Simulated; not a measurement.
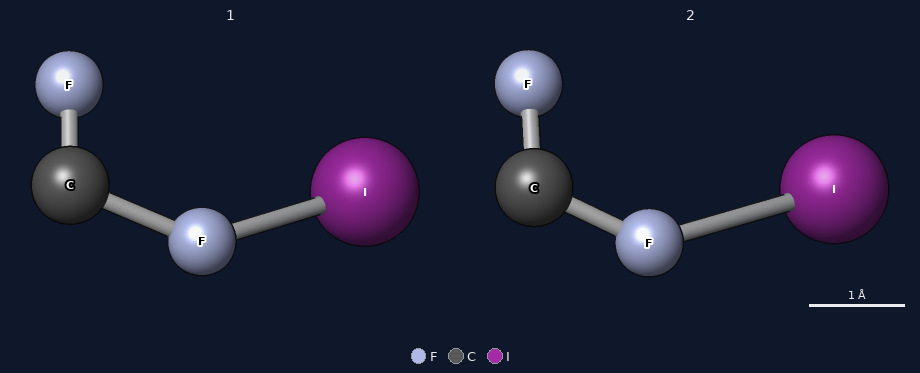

Two geometries of CIF₂ (charge +1), drawn at one scale. One is the start of a relaxation, the other its converged end. The picture is a ball-and-stick view, seen at a tilt.

Level of theory: RKS PBE0-D4/def2-TZVP. (force threshold 0.005 eV/Å; at most 200 steps)

Question: Which one is relaxed?

Answer: Structure 1 is the relaxed one. The energy falls by 2.42 kcal/mol in 7 geometry steps. The largest force component goes from 0.65 to 0.0046 eV/Å. An F atom moves most after the best rigid fit: 0.15 Å. By element the largest moves are F 0.15 Å, I 0.12 Å, C 0.05 Å. Some distances before and after: F–I 2.369 → 2.099 Å, C–F 1.364 → 1.537 Å, C–F 1.245 → 1.215 Å. Among the angles between lasting bonds that change: F–C–F 109.5° → 104.2°, C–F–I 135.9° → 138.2°. Cost: 21 s on 2 threads of Intel Xeon Platinum 8259CL @ 2.50GHz (shared host).
